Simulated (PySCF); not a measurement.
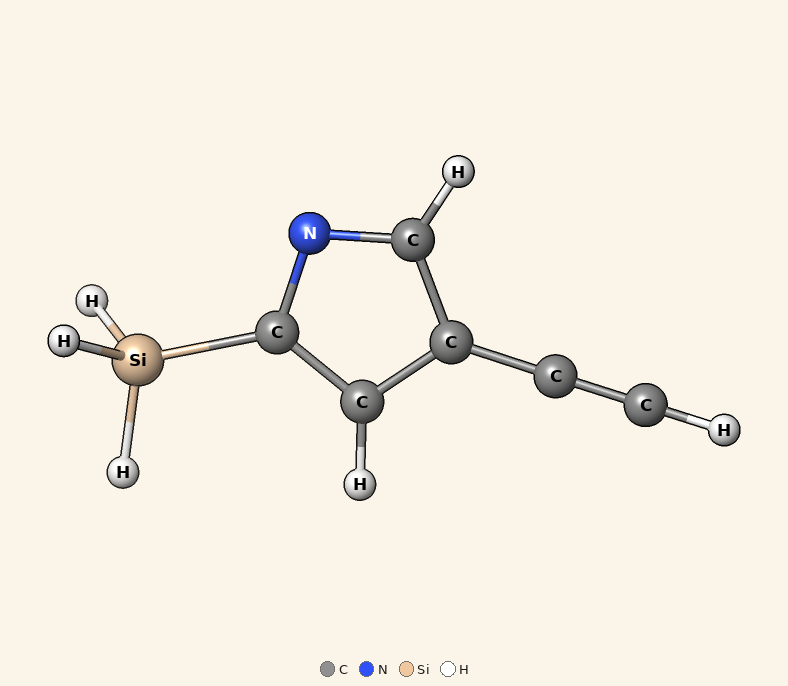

State: charge −1, singlet. The computed structure is the end point of a GFN2-xTB optimisation. No frequency run is at hand to confirm it as a minimum. Level of theory: CAM-B3LYP/def2-SVPD, gas phase (PySCF 2.14.0).

Predict the main results.

The species is C₆H₆NSi⁻ (`C#Cc1c[n-]c([SiH3])c1`).
- HOMO energy (Kohn–Sham orbital): −2.50 eV
- mean static polarisability: 120.9 bohr³

The geometry is semi-empirical. Around Si such bond lengths and angles can be off by a tenth of an ångström or more and by several degrees, and values that hang on the shape move with them.

Timing: the TDDFT CAM-B3LYP/def2-SVPD run behind this (14 atoms in its input) took 39 s (wall time) on one thread of Arm Neoverse V1, with a peak memory of 0.97 GiB. The host was shared with other jobs, which can slow a run.
